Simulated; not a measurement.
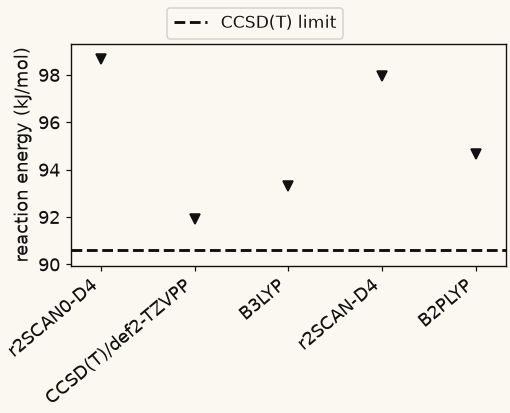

Electronic reaction energy of GaNH₃SCl ([NH2][Ga]([SH])[Cl]) + CH₄ (C) → CH₅ClGaN ([CH3][Ga]([NH2])[Cl]) + H₂S (S) (SMILES in brackets) at several levels (functionals in def2-TZVPP unless a basis is named), isolated molecules at PBE0-D4 triple-zeta geometries, minima by their frequencies, no zero-point or thermal terms. The line is frozen-core CCSD(T) at the basis limit (MP2 extrapolated from triple and quadruple zeta, plus CCSD(T) less MP2 in a smaller set). B2PLYP holds a correlation term that converges slowly with the basis, so part of the distance to the limit is basis error. No dispersion term is added to B3LYP and B2PLYP. The distance of CCSD(T)/def2-TZVPP to the limit includes basis error.

### Which level comes closest to the line (CCSD(T) limit), and which misses most?

Closest CCSD(T)/def2-TZVPP (91.9 kJ/mol), against 90.6 kJ/mol; farthest r2SCAN0-D4 (98.7 kJ/mol).

### What range do the values span, the line included?

From 90.6 kJ/mol (CCSD(T) limit) to 98.7 kJ/mol (r2SCAN0-D4).

Caveats: no scalar relativity up to krypton; outer-core shells are correlated without core-valence functions, which makes the correlated values less sure.
